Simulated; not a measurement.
# SiPH4 (SMILES [SiH2]P): the energy, rung by rung

The species is SiPH4 (6 atoms), meant as a doublet with charge 0. SMILES: `[SiH2]P`. Geometry: relaxed at GFN2-xTB. This is one conformer, not always the lowest.

```xyz
6

Si    0.1270   -0.9861   -0.1047
P    -0.3387    1.1700    0.1422
H    -0.3006   -1.7247    1.0879
H    -0.5793   -1.5143   -1.2763
H     0.4347    1.6172   -0.9153
H     0.6569    1.4380    1.0661
```

Each level gives the energy change with the Si1–H3 bond stretched from 1.467 to 2.200 Å (eV). The values are calculated.

```
            level                    kind  program  value (eV)  less FCI/STO-3G  CPU time (all runs)
      UPBE/STO-3G                     GGA  unnamed        2.60            -0.08                  3 s
     UPBE0/STO-3G           global hybrid  unnamed        2.94            +0.26                3.1 s
UCAM-B3LYP/STO-3G  range-separated hybrid  unnamed        3.00            +0.32                3.7 s
    UHSE06/STO-3G  range-separated hybrid  unnamed        2.93            +0.25                3.5 s
  UBCCD(T)/STO-3G   coupled cluster or CI  unnamed        2.69            +0.01               0.57 s
     UCCSD/STO-3G   coupled cluster or CI  unnamed        2.73            +0.05               0.49 s
   UCCSDTQ/STO-3G   coupled cluster or CI  unnamed        2.68             0.00                 63 s
       FCI/STO-3G      exact in the basis  unnamed        2.68             0.00                  7 s
```

FCI/STO-3G is exact within its basis and frozen core, so for wave-function methods in that basis the difference is their error; functionals converge differently with the basis, so for them it is only a difference. The first shape isn't each level's own minimum. The values span 2.60 to 3.00 eV. Spin contamination of the reference (⟨S²⟩ at least 0.1 too high) touches UBCCD(T)/STO-3G, UCCSD/STO-3G, UCCSDTQ/STO-3G. All rows use very small basis sets, so even the best lies far from the true value. Times are those of the runs behind each value, whatever else they computed, on shared processors: orders of magnitude only.

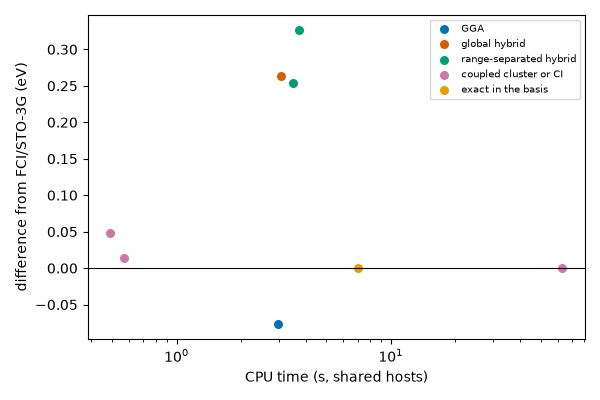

Difference from FCI/STO-3G against processor time, one point a level.

Run times: 16 timed runs behind this (inputs of 6 atoms) took 0.22 to 35 s of wall time each (median 1.6 s), on one thread of AMD EPYC 9R14 (Zen 4). Launch command of the longest: `dft run job.yaml --threads 1 --pin off --max-ram 2610MiB --events-out events.jsonl --progress --plain --runs-dir runs`. The hosts were shared with other jobs. The program was a development build.
